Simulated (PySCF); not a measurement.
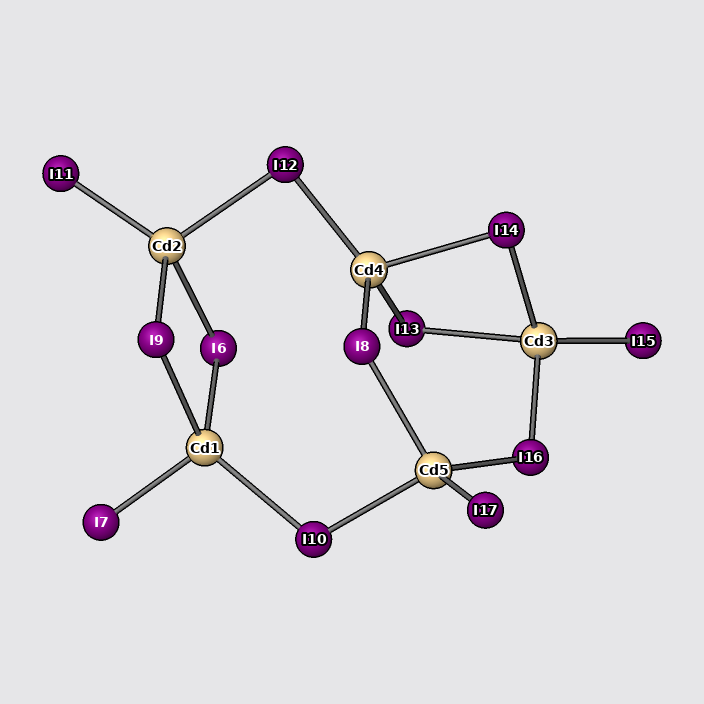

The questions are on Mulliken charges. The species has charge −2 and is a spin singlet. The geometry was computed by an optimisation with GFN2-xTB. No frequency run is at hand to confirm it as a minimum. Level of theory: PBE/def2-SVP, gas phase, core potentials on Cd, I (PySCF 2.14.0).

List the Mulliken charges.

```tsv
atom	value (e)
Cd1	0.42
Cd2	0.41
Cd3	0.42
Cd4	0.41
Cd5	0.42
I6	−0.31
I7	−0.40
I8	−0.29
I9	−0.32
I10	−0.31
I11	−0.39
I12	−0.30
I13	−0.31
I14	−0.34
I15	−0.40
I16	−0.33
I17	−0.40
```

Mulliken values depend strongly on the basis set and can even reverse the polarity of a bond. The geometry is semi-empirical. Around Cd, I such bond lengths and angles can be off by a tenth of an ångström or more and by several degrees, and values that hang on the shape move with them.

The TDDFT PBE/def2-SVP run behind this (17 atoms in its input) took 2 min on one thread of Arm Neoverse V1, with a peak memory of 0.64 GiB. The host was shared with other jobs, which can slow a run.
